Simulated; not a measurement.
**Simulated STM of V(100)-c(2x2)-Se, hollow site**

What would an STM show on V(100)-c(2x2)-Se, hollow site at several biases?

Main program and level: unnamed code; plane-wave DFT, PBE-D3(BJ), built-in PAW, in the first sound run; inputs show where later runs differ.

## 1. Set-up

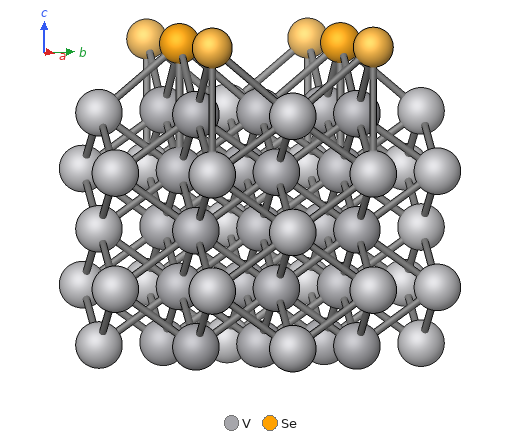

The cell as given, from the side, with the c axis up (vanadium grey, selenium orange). Some periodic images of atoms are drawn too.

The cell holds 11 atoms: 10 V and 1 Se. Cell: a = 4.271 Å, b = 4.271 Å, c = 24.826 Å, α = 90.0°, β = 90.0°, γ = 90.0°. Vacuum lies along c.

## 2. Relaxation

The structure is relaxed first, because levels and dipoles at a surface follow the positions of the outer atoms.

input.yaml

```yaml
crystal:
  lattice:
    - [4.2709249584, 0.0, 0.0]
    - [0.0, 4.2709249584, 0.0]
    - [0.0, 0.0, 24.8262855315]
  atoms:
    - { symbol: V, position: [0.0, 0.0, 0.3423790478] }
    - { symbol: V, position: [0.5, 0.5, 0.3423790478] }
    - { symbol: V, position: [0.0, 0.5, 0.4032016786] }
    - { symbol: V, position: [0.5, 0.0, 0.4032016786] }
    - { symbol: V, position: [0.0, 0.0, 0.4640243095] }
    - { symbol: V, position: [0.5, 0.5, 0.4640243095] }
    - { symbol: V, position: [0.0, 0.5, 0.5248469403] }
    - { symbol: V, position: [0.5, 0.0, 0.5248469403] }
    - { symbol: V, position: [0.0, 0.0, 0.5856695711] }
    - { symbol: V, position: [0.5, 0.5, 0.5856695711] }
    - { symbol: Se, position: [0.5, 0.0, 0.6576209522] }
kpoints:
  mp_grid: { grid: [7, 7, 1] }
hamiltonian:
  xc: pbe
  dispersion: d3bj
scf:
  occupations: { method: fermi_dirac, width: 0.1 }
  convergence: { dr2_threshold: 1.0e-08 }
efield:
  axis: 3
  dipole_correction: true
  ramp_position: 0.97
  ramp_width: 0.06
relax:
  f_tol: 0.015
  max_steps: 90
  constraints: [{ sites: [0, 1, 2, 3] }]
output:
  write_potential: true
  write_density: true
  volumetric_format: npy
```

On the command line:

```sh
> dft run input.yaml --threads 4 --pin off --max-ram 6144MiB --backend cpu --events-out ev --progress --plain --runs-dir out
```

Numbers of over 12 decimals in the logs are rounded to 6 here.

The log of the run:

```text
Engine: dft, aarch64-unknown-linux-gnu
Pseudopotentials: kind: paw
Pseudopotential: V, paw, valence charge 13, recommended cutoff 420 eV (normal), V.paw
Pseudopotential: Se, paw, valence charge 16, recommended cutoff 420 eV (normal), Se.paw
Functional definition: PBE
  parameter kappa = 0.804
  parameter beta = 0.066725
  exchange = pbe_x(kappa = kappa, mu = beta*pi^2/3)
  correlation = pbe_c(beta = beta)
Crystal: 11 atoms, lattice volume = 452.851 Å³
Basis set: ecut = 420 eV, 8827 PW (Γ), exchange–correlation on 60×60×360 points (8 copies of the dense FFT grid, shifted against one another)
Bands: 88, of which v1, the nominal top of the filled ones, is band 73 counted from 1 (72 counted from 0)
Symmetry: 8 space group operations
Space group: P4mm (ITA 99), of the structure as read, at distance tolerance 7.7e-5 Å
k-points: 10 of 49
Non-local potential: V, projectors of the file, l = 0: 3, l = 1: 2, l = 2: 3, l = 3: 1
Non-local potential: Se, projectors of the file, l = 0: 2, l = 1: 2, l = 2: 3, l = 3: 1
PAW form: soft (Blöchl's): semilocal exchange-correlation on the pseudo side does not see the compensation charge
PAW one-centre angular grid: V, 590 points (default); XC on 64 Gauss nodes
PAW one-centre angular grid: Se, 590 points (default); XC on 64 Gauss nodes
Initial density: superposition of atomic densities (neutral atoms: chi_scale 0, normalization atom), corrected by the library's trained network
Initial wavefunctions: pseudopotential atomic-orbital guess
Functional: x = pbe(κ = 0.804, μ = 0.219515), c = pbe(β = 0.066725)
SCF iter   1: F=—  HF=-34595.521255 eV  |F-HF|=—  |Δ(HF+E_count)|=         —  Δρ=1.84e-2  dr2=1.00e1  ethr=1.77e-3  p=-0.108 e·Å  D=-4.32e-2 V/Å  ΔV_dip=1.07 eV  dr2_dipole=3.05e0  V_vac-E_F(+/−)=5.02/3.95 eV  ⟨swp⟩=9.3  Hψ=3734  notcnv=0
efield: sawtooth ramp at fractional position 0.9700 (set: `efield.ramp_position`, or a place that a band, a saddle search or an elastic batch's reference lends), width 0.0600; the density the first Hamiltonian is built on has a dipole p = -0.108 e·Å; the dipole correction subtracts the counter field D = -4.32e-2 V/Å, which shifts the + side's vacuum level by +1.07 eV against the − side's; the planar-averaged density in the ramp window peaks in size at 4.4e-5 e/Å³
preconditioner: auto → LDOS  [metal: Δε(μ)=0.026 eV  Ē_g=3.072 eV  σ=0.100 eV  W_gap=0.06  n_scr=96 (ndim 8)  ℏωp=13.1 eV  f_vac=0.570  D(μ)=17.35/eV (n_scr^D=140)  β→1.0]
SCF iter   2: F=—  HF=-34595.415904 eV  |F-HF|=—  |Δ(HF+E_count)|=   1.05e-1  Δρ=5.52e-3  dr2=1.63e-1  ethr=1.77e-3  p=-0.117 e·Å  D=-4.69e-2 V/Å  ΔV_dip=1.16 eV  dr2_dipole=3.16e-3  V_vac-E_F(+/−)=4.96/3.79 eV  ⟨swp⟩=2.0  Hψ=1094  notcnv=0
SCF iter   3: F=—  HF=-34595.407637 eV  |F-HF|=—  |Δ(HF+E_count)|=   8.27e-3  Δρ=3.35e-3  dr2=9.38e-2  ethr=1.12e-4  p=-0.117 e·Å  D=-4.66e-2 V/Å  ΔV_dip=1.16 eV  dr2_dipole=8.50e-3  V_vac-E_F(+/−)=4.96/3.81 eV  ⟨swp⟩=3.9  Hψ=2113  notcnv=0
SCF iter   4: F=—  HF=-34595.401893 eV  |F-HF|=—  |Δ(HF+E_count)|=   5.74e-3  Δρ=1.26e-3  dr2=1.87e-2  ethr=6.42e-5  p=-0.115 e·Å  D=-4.60e-2 V/Å  ΔV_dip=1.14 eV  dr2_dipole=2.92e-3  V_vac-E_F(+/−)=4.96/3.82 eV  ⟨swp⟩=1.1  Hψ=895  notcnv=0
SCF iter   5: F=—  HF=-34595.401384 eV  |F-HF|=—  |Δ(HF+E_count)|=   5.10e-4  Δρ=2.19e-4  dr2=6.82e-4  ethr=1.28e-5  p=-0.114 e·Å  D=-4.55e-2 V/Å  ΔV_dip=1.13 eV  dr2_dipole=5.70e-5  V_vac-E_F(+/−)=4.96/3.83 eV  ⟨swp⟩=1.3  Hψ=885  notcnv=0
SCF iter   6: F=—  HF=-34595.401408 eV  |F-HF|=—  |Δ(HF+E_count)|=   2.37e-5  Δρ=7.64e-5  dr2=4.96e-5  ethr=4.67e-7  p=-0.112 e·Å  D=-4.49e-2 V/Å  ΔV_dip=1.12 eV  dr2_dipole=3.29e-6  V_vac-E_F(+/−)=4.95/3.84 eV  ⟨swp⟩=2.4  Hψ=1201  notcnv=0
SCF iter   7: F=—  HF=-34595.401665 eV  |F-HF|=—  |Δ(HF+E_count)|=   2.57e-4  Δρ=4.33e-5  dr2=1.34e-5  ethr=3.40e-8  p=-0.112 e·Å  D=-4.47e-2 V/Å  ΔV_dip=1.11 eV  dr2_dipole=7.56e-7  V_vac-E_F(+/−)=4.95/3.84 eV  ⟨swp⟩=2.6  Hψ=1195  notcnv=0
SCF iter   8: F=—  HF=-34595.401656 eV  |F-HF|=—  |Δ(HF+E_count)|=   8.89e-6  Δρ=2.24e-5  dr2=3.39e-6  ethr=9.17e-9  p=-0.111 e·Å  D=-4.45e-2 V/Å  ΔV_dip=1.10 eV  dr2_dipole=4.62e-9  V_vac-E_F(+/−)=4.95/3.85 eV  ⟨swp⟩=2.6  Hψ=1187  notcnv=0
SCF iter   9: F=—  HF=-34595.401551 eV  |F-HF|=—  |Δ(HF+E_count)|=   1.05e-4  Δρ=5.88e-6  dr2=3.05e-7  ethr=2.32e-9  p=-0.111 e·Å  D=-4.45e-2 V/Å  ΔV_dip=1.10 eV  dr2_dipole=5.20e-9  V_vac-E_F(+/−)=4.95/3.85 eV  ⟨swp⟩=2.0  Hψ=1139  notcnv=0
SCF iter  10: F=—  HF=-34595.401551 eV  |F-HF|=—  |Δ(HF+E_count)|=   7.02e-8  Δρ=2.56e-6  dr2=4.47e-8  ethr=2.09e-10  p=-0.111 e·Å  D=-4.44e-2 V/Å  ΔV_dip=1.10 eV  dr2_dipole=4.26e-10  V_vac-E_F(+/−)=4.95/3.85 eV  ⟨swp⟩=2.1  Hψ=1227  notcnv=0
SCF iter  11: F=-34595.401551 eV  HF=-34595.401551 eV  |F-HF|=5.57e-9  |Δ(HF+E_count)|=   2.05e-8  Δρ=6.86e-7  dr2=5.57e-9  ethr=6.85e-12  p=-0.111 e·Å  D=-4.44e-2 V/Å  ΔV_dip=1.10 eV  dr2_dipole=1.11e-9  V_vac-E_F(+/−)=4.95/3.85 eV  ⟨swp⟩=10.4  Hψ=5621  notcnv=0
SCF 1 converged in 11 iterations: F = -34595.401551 eV  dr2 = 5.57e-9
  greatest PAW one-centre occupation: 1.000 electrons in one spin orbital (limit 2), on the Se atom at site 10 (counted from 0), in its partial waves of l = 2
relax step   1: F+E_penalty+E_count = -34595.40155147 eV  Δ(F+E_penalty+E_count) = +0.000e0 eV  max|allowed force component| = 2.493e0 eV/Å  Δτ_max = 0.0000 Å  (11 SCF iters, accepted)
Initial density: handed on by an earlier stage of this run
Initial wavefunctions: those handed on with the density
iter 1 solved again at ethr=8.87e-4 eV; its pass at ethr=3.10e-3 eV (dr2=1.30e0 eV) is discarded
SCF iter   1: F=—  HF=-34595.909082 eV  |F-HF|=—  |Δ(HF+E_count)|=         —  Δρ=8.32e-3  dr2=1.32e0  ethr=8.87e-4  p=-0.111 e·Å  D=-4.44e-2 V/Å  ΔV_dip=1.10 eV  dr2_dipole=8.51e-2  V_vac-E_F(+/−)=4.96/3.86 eV  ⟨swp⟩=1.0  Hψ=2750  notcnv=0
efield: sawtooth ramp at fractional position 0.9700 (set: `efield.ramp_position`, or a place that a band, a saddle search or an elastic batch's reference lends), width 0.0600; the density the first Hamiltonian is built on has a dipole p = -0.111 e·Å; the dipole correction subtracts the counter field D = -4.44e-2 V/Å, which shifts the + side's vacuum level by +1.10 eV against the − side's; the planar-averaged density in the ramp window peaks in size at 6.9e-6 e/Å³
preconditioner: auto → LDOS  [metal: Δε(μ)=0.021 eV  Ē_g=3.127 eV  σ=0.100 eV  W_gap=0.05  n_scr=96 (ndim 8)  ℏωp=13.1 eV  f_vac=0.576  D(μ)=16.58/eV (n_scr^D=132)  β→1.0]
[...]
SCF iter  10: F=-34596.177431 eV  HF=-34596.177431 eV  |F-HF|=1.85e-8  |Δ(HF+E_count)|=   2.79e-8  Δρ=4.23e-7  dr2=1.33e-9  ethr=6.85e-12  p=-0.044 e·Å  D=-1.76e-2 V/Å  ΔV_dip=0.44 eV  dr2_dipole=5.16e-11  V_vac-E_F(+/−)=4.29/3.86 eV  ⟨swp⟩=9.6  Hψ=5571  notcnv=0
SCF 3 converged in 10 iterations: F = -34596.177431 eV  dr2 = 1.33e-9
relax step   3: F+E_penalty+E_count = -34596.17743116 eV  Δ(F+E_penalty+E_count) = -3.259e-1 eV  max|allowed force component| = 1.113e0 eV/Å  Δτ_max = 0.1949 Å  (10 SCF iters, accepted)
[...]
relax step   4: F+E_penalty+E_count = -34596.37551057 eV  Δ(F+E_penalty+E_count) = -1.981e-1 eV  max|allowed force component| = 3.453e-1 eV/Å  Δτ_max = 0.1946 Å  (10 SCF iters, accepted)
[...]
relax step   5: F+E_penalty+E_count = -34596.44456270 eV  Δ(F+E_penalty+E_count) = -6.905e-2 eV  max|allowed force component| = 3.891e-1 eV/Å  Δτ_max = 0.1768 Å  (11 SCF iters, accepted)
[...]
relax step   6: F+E_penalty+E_count = -34596.45592510 eV  Δ(F+E_penalty+E_count) = -1.136e-2 eV  max|allowed force component| = 6.985e-2 eV/Å  Δτ_max = 0.0290 Å  (9 SCF iters, accepted)
SCF iter   1: F=—  HF=-34596.456293 eV  |F-HF|=—  |Δ(HF+E_count)|=         —  Δρ=3.80e-4  dr2=1.26e-3  ethr=4.03e-5  p=-0.041 e·Å  D=-1.62e-2 V/Å  ΔV_dip=0.40 eV  dr2_dipole=8.04e-6  V_vac-E_F(+/−)=4.24/3.84 eV  ⟨swp⟩=2.3  Hψ=1283  notcnv=0
efield: sawtooth ramp at fractional position 0.9700 (set: `efield.ramp_position`, or a place that a band, a saddle search or an elastic batch's reference lends), width 0.0600; the density the first Hamiltonian is built on has a dipole p = -0.041 e·Å; the dipole correction subtracts the counter field D = -1.62e-2 V/Å, which shifts the + side's vacuum level by +0.40 eV against the − side's; the planar-averaged density in the ramp window peaks in size at 1.8e-6 e/Å³
preconditioner: auto → LDOS  [metal: Δε(μ)=0.008 eV  Ē_g=3.367 eV  σ=0.100 eV  W_gap=0.02  n_scr=96 (ndim 8)  ℏωp=13.1 eV  f_vac=0.595  D(μ)=13.62/eV (n_scr^D=114)  β→1.0]
SCF iter   2: F=—  HF=-34596.456222 eV  |F-HF|=—  |Δ(HF+E_count)|=   7.02e-5  Δρ=2.99e-4  dr2=6.05e-4  ethr=8.65e-7  p=-0.039 e·Å  D=-1.55e-2 V/Å  ΔV_dip=0.39 eV  dr2_dipole=1.25e-8  V_vac-E_F(+/−)=4.23/3.84 eV  ⟨swp⟩=2.0  Hψ=1286  notcnv=0
SCF iter   3: F=—  HF=-34596.456194 eV  |F-HF|=—  |Δ(HF+E_count)|=   2.83e-5  Δρ=1.02e-4  dr2=7.35e-5  ethr=4.14e-7  p=-0.040 e·Å  D=-1.58e-2 V/Å  ΔV_dip=0.39 eV  dr2_dipole=1.57e-6  V_vac-E_F(+/−)=4.23/3.84 eV  ⟨swp⟩=2.1  Hψ=1154  notcnv=0
SCF iter   4: F=—  HF=-34596.456418 eV  |F-HF|=—  |Δ(HF+E_count)|=   2.24e-4  Δρ=1.93e-5  dr2=2.95e-6  ethr=5.04e-8  p=-0.040 e·Å  D=-1.58e-2 V/Å  ΔV_dip=0.39 eV  dr2_dipole=1.29e-7  V_vac-E_F(+/−)=4.23/3.84 eV  ⟨swp⟩=2.4  Hψ=1197  notcnv=0
SCF iter   5: F=—  HF=-34596.456338 eV  |F-HF|=—  |Δ(HF+E_count)|=   8.03e-5  Δρ=6.90e-6  dr2=2.88e-7  ethr=2.02e-9  p=-0.040 e·Å  D=-1.58e-2 V/Å  ΔV_dip=0.39 eV  dr2_dipole=5.67e-9  V_vac-E_F(+/−)=4.23/3.84 eV  ⟨swp⟩=3.0  Hψ=1281  notcnv=0
SCF iter   6: F=—  HF=-34596.456338 eV  |F-HF|=—  |Δ(HF+E_count)|=   1.18e-7  Δρ=1.97e-6  dr2=3.58e-8  ethr=1.97e-10  p=-0.040 e·Å  D=-1.58e-2 V/Å  ΔV_dip=0.39 eV  dr2_dipole=3.32e-9  V_vac-E_F(+/−)=4.23/3.84 eV  ⟨swp⟩=2.7  Hψ=1227  notcnv=0
SCF iter   7: F=-34596.456338 eV  HF=-34596.456338 eV  |F-HF|=5.54e-9  |Δ(HF+E_count)|=   3.35e-8  Δρ=7.13e-7  dr2=3.67e-9  ethr=6.85e-12  p=-0.040 e·Å  D=-1.58e-2 V/Å  ΔV_dip=0.39 eV  dr2_dipole=8.48e-11  V_vac-E_F(+/−)=4.23/3.84 eV  ⟨swp⟩=9.8  Hψ=5661  notcnv=0
SCF 7 converged in 7 iterations: F = -34596.456338 eV  dr2 = 3.67e-9
relax step   7: F+E_penalty+E_count = -34596.45633801 eV  Δ(F+E_penalty+E_count) = -4.129e-4 eV  max|allowed force component| = 1.067e-2 eV/Å  Δτ_max = 0.0061 Å  (7 SCF iters, accepted)
NSCF: frozen V_eff on 10 k-points
the band table was solved once a step of the walk had ended and its energy, with any forces and stress, was formed, with the checks that follow a solve (3965 applications of the Hamiltonian). They found nothing against the state; the energy, forces and stress were not computed again (output.eigenvalues in the input reference)
WARN: The output density's exchange-correlation potential varies sharply where the density is thin. Do not read a vacuum level from v_tot or v_xc, or from such a field of the output density. On a cell that repeats whose density bears no net charge and no dipole along the vacuum's axis use v_es (v_loc + v_h of the components); under efield.dipole_correction with no amplitude use v_es + v_field, which holds any externa [...]
SCF converged after 7 iterations
Free energy (F): -34596.456338 eV
Harris-Foulkes:  -34596.456338 eV  (|F-HF|=5.54e-9)
Internal energy: -34595.991269 eV  (E = F + TS)
E sigma→0 (E₀):  -34596.223803 eV
Entropy (-TS):   -0.465069 eV (-42.279 meV/atom)
Fermi energy:    2.927295 eV
Dipole field:    D = -0.015813 V/Å  (p = -0.039574 e·Å, saw-weighted, corrected)
Work function:   Φ+ = 4.2333 eV   Φ− = 3.8407 eV
Levels:          The Fermi level and band energies are counted from a zero that moves with the ramp; work functions are not
--- Per-component energies (eV) ---
  E_band       = -3721.753476
  E_kinetic    = 3474.276215
  E_local      = -209690.712784  (includes V_loc(G=0)·N_el)
  E_nonlocal   = -1045.904651
  E_hartree    = 103524.108515
  E_xc         = -1403.502881
  E_vxc        = -1744.817548  (∫ρ·V_xc dr)
  E_paw        = -13040.639526  (= ΣΔE_a)
  E_vpaw       = -1761.586639  (= ΣTr[D̂ρ^β])
  E_aug_tail   = 0.002098  (compensation charges beyond the density's cutoff)
  E_efield     = 0.000313  (sawtooth field / dipole correction)
  E_vefield    = -1.228114  (∫n·V_field dr)
  E_ewald      = 83591.660380
  E_disp       = -5.278948  (pairwise vdW)
  E_smearing   = -0.465069  (= −TS)
  E_closure    = 0.000000  (closes the sum)
  Σ components = -34596.456338   (vs F -34596.456338, Δ=0.00e0)
--- Forces (eV/Å), atoms counted from 1 ---
  atom   1  V     -0.00000000     0.00000000     1.31526279
  atom   2  V      0.00000000     0.00000000     1.31526279
  atom   3  V      0.00000000     0.00000000    -1.27438818
  atom   4  V      0.00000000     0.00000000    -1.35806249
  atom   5  V      0.00000000     0.00000000    -0.00036240
  atom   6  V      0.00000000     0.00000000    -0.00036240
  atom   7  V      0.00000000     0.00000000    -0.00076618
  atom   8  V      0.00000000     0.00000000     0.00608831
  atom   9  V      0.00000000     0.00000000     0.00401691
  atom  10  V      0.00000000     0.00000000     0.00401691
  atom  11  Se     0.00000000     0.00000000    -0.01066775
  max |Σ_I F_I| component: 3.83e-5 eV/Å
--- Band table (eV; the first three rows and the last of 10) ---
  k-point 0: bands = [... 69 lower, 2.9315, 3.0830, 3.1846, 3.1846, 3.2812, 3.2812, 3.5801, 3.5801, ... 11 higher]
  k-point 1: bands = [... 69 lower, 2.8053, 2.8703, 3.0554, 3.0818, 3.1982, 3.3003, 3.3712, 3.3910, ... 11 higher]
  k-point 2: bands = [... 69 lower, 2.3384, 2.5578, 2.6913, 2.7194, 3.1647, 3.1758, 3.2345, 3.3827, ... 11 higher]
  k-point 9: bands = [... 69 lower, 2.6444, 2.6459, 2.6695, 2.9001, 2.9159, 3.1931, 3.3498, 3.5166, ... 11 higher]
--- Relaxed structure (7 steps of the walk, 7 accepted, 0 SCFs on fresh bases) ---
  F+E_penalty+E_count = -34596.45633801 eV   max|allowed force component| = 1.067e-2 eV/Å
  atoms:
    - { symbol: V, position: [0.0, 0.0, 0.342379] }
    - { symbol: V, position: [0.5, 0.5, 0.342379] }
    - { symbol: V, position: [0.0, 0.5, 0.4032016786] }
    - { symbol: V, position: [0.5, 0.0, 0.4032016786] }
    - { symbol: V, position: [0, 0.0, 0.461090] }
    - { symbol: V, position: [0.5, 0.5, 0.461090] }
    - { symbol: V, position: [0, 0.5, 0.521275] }
    - { symbol: V, position: [0.5, 0.0, 0.519170] }
    - { symbol: V, position: [0, 0.0, 0.574404] }
    - { symbol: V, position: [0.5, 0.5, 0.574404] }
    - { symbol: Se, position: [0.5, 0.0, 0.627275] }
```

Run time: 97 s. Hardware: 4 threads of Arm Neoverse V1, shared host; peak memory 1.2 GiB; 6.2 min of CPU time.

This run has no spin polarisation, although V can carry a moment.

Step by step:

| step | energy less that of the first step (eV) | largest force component (eV/Å) |
| --- | --- | --- |
| 1 | 0.0000 | 2.4928 |
| 2 | -0.4500 | 1.9009 |
| 3 | -0.7759 | 1.1127 |
| 4 | -0.9740 | 0.3453 |
| 5 | -1.0430 | 0.3891 |
| 6 | -1.0544 | 0.0699 |
| 7 | -1.0548 | 0.0107 |

The run keeps the 8 symmetry operations that it works with, so distortions that break them were not tested.

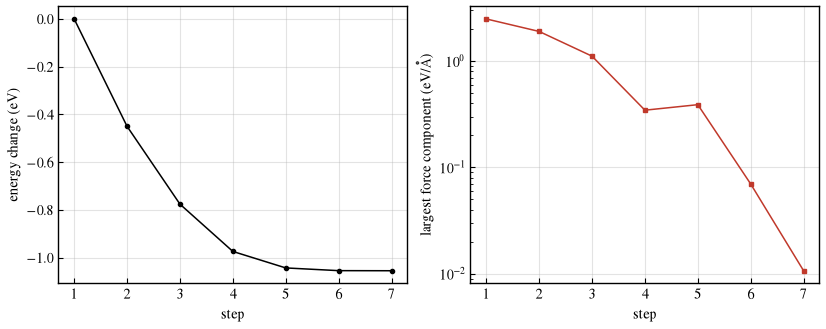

Energy and largest force along the relaxation.

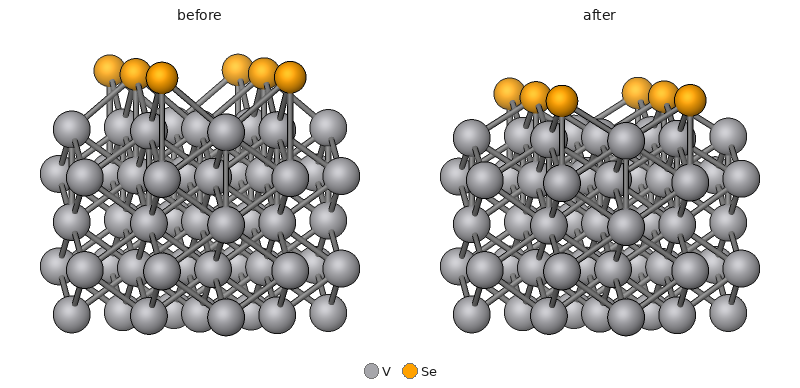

The structure before and after the relaxation, drawn at the same scale.

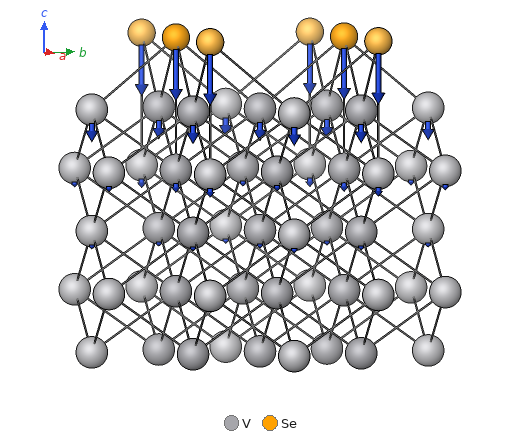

Displacements in the relaxation, exaggerated; the longest in the cell stands for 0.75 Å. Some periodic images of atoms are drawn too.

The atoms that moved most (Å):

| atom | dx | dy | dz | length |
| --- | --- | --- | --- | --- |
| Se11 | 0.000 | 0.000 | -0.753 | 0.753 |
| V9 | 0.000 | 0.000 | -0.280 | 0.280 |
| V10 | 0.000 | 0.000 | -0.280 | 0.280 |
| V8 | 0.000 | 0.000 | -0.141 | 0.141 |
| V7 | 0.000 | 0.000 | -0.089 | 0.089 |
| V5 | 0.000 | 0.000 | -0.073 | 0.073 |
| V6 | 0.000 | 0.000 | -0.073 | 0.073 |

Final coordinates:

```cif
data_structure
_symmetry_space_group_name_H-M 'P 1'
_symmetry_Int_Tables_number 1
_cell_length_a 4.2709
_cell_length_b 4.2709
_cell_length_c 24.8263
_cell_angle_alpha 90.000
_cell_angle_beta 90.000
_cell_angle_gamma 90.000
_cell_volume 452.85
loop_
_atom_site_label
_atom_site_type_symbol
_atom_site_fract_x
_atom_site_fract_y
_atom_site_fract_z
_atom_site_occupancy
V1 V 0.00000 0.00000 0.34238 1
V2 V 0.50000 0.50000 0.34238 1
V3 V 0.00000 0.50000 0.40320 1
V4 V 0.50000 0.00000 0.40320 1
V5 V 0.00000 0.00000 0.46109 1
V6 V 0.50000 0.50000 0.46109 1
V7 V 0.00000 0.50000 0.52128 1
V8 V 0.50000 0.00000 0.51917 1
V9 V 0.00000 0.00000 0.57440 1
V10 V 0.50000 0.50000 0.57440 1
Se11 Se 0.50000 0.00000 0.62728 1
```

Numbers from this step:

| Item | Value |
| --- | --- |
| energy at zero smearing | -34596.2238 eV |
| work function, upper face | 4.233 eV |
| work function, lower face | 3.841 eV |
| dipole along the normal | -0.03957 e·Å |
| step between the vacuum levels | 0.3926 eV |

The relaxation took 7 steps and lowered the energy by 1.1 eV; the largest force on the free atoms ends at 0.011 eV/Å.

The work function of the upper face is 4.23 eV.

(Part 1 of 3 ends here.)

[Logs are printed without paths, hosts, clocks, repeated set-up lines and the standing remarks that a program may print on its own settings, such as how far it seeks lower states.]

[Hosts, paths, dates, database ids (printed as entryN), source tags and the programs' standing remarks are cut or masked in the printed files.]
